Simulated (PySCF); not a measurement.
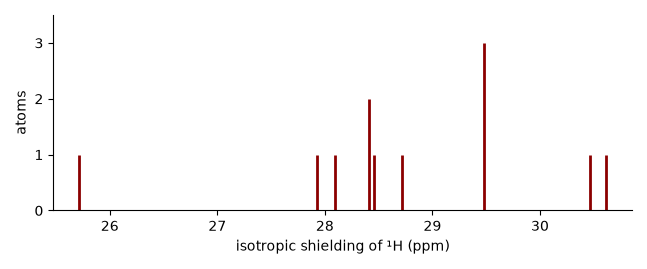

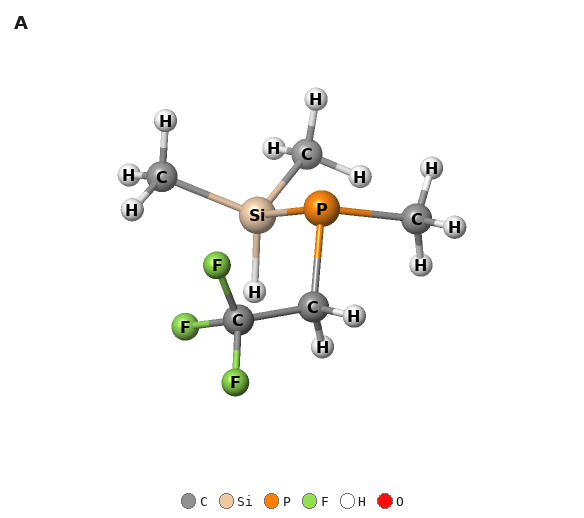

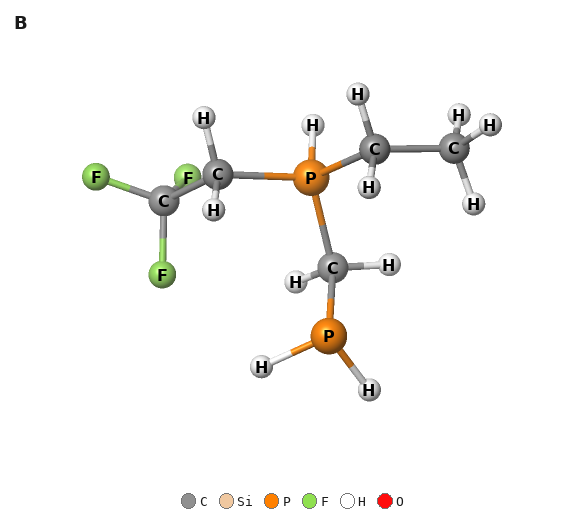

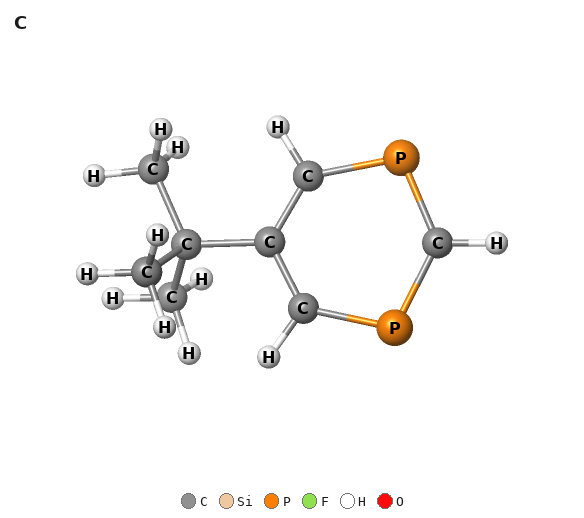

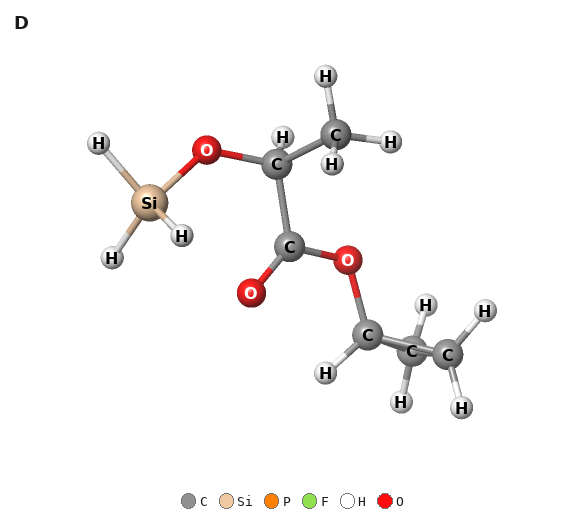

The sticks are computed shieldings of one of the molecules, for one fixed geometry (GFN2-xTB) with near-equal lines merged to their mean. Low shielding means a high chemical shift. Method: GIAO PBE0/pcSseg-1 NMR shielding, non-relativistic, gas phase (PySCF 2.14.0).

Which molecule gives this pattern?

B, `CC[P@@H+](CP)CC(F)(F)F`. Its 12 H atoms give lines at 25.72, 27.92, 28.10, 28.41 (2 atoms), 28.45, 28.71, 29.48 (3 atoms), 30.47, 30.61 ppm.

The geometry is semi-empirical. Around P, Si such bond lengths and angles can be off by a tenth of an ångström or more and by several degrees, and values that hang on the shape move with them.

Timing: 4 timed runs behind this (PBE0/pcSseg-1 NMR shielding; inputs of 22 atoms) took 2.4 to 3 min of wall time each, on one thread (processor not recorded).
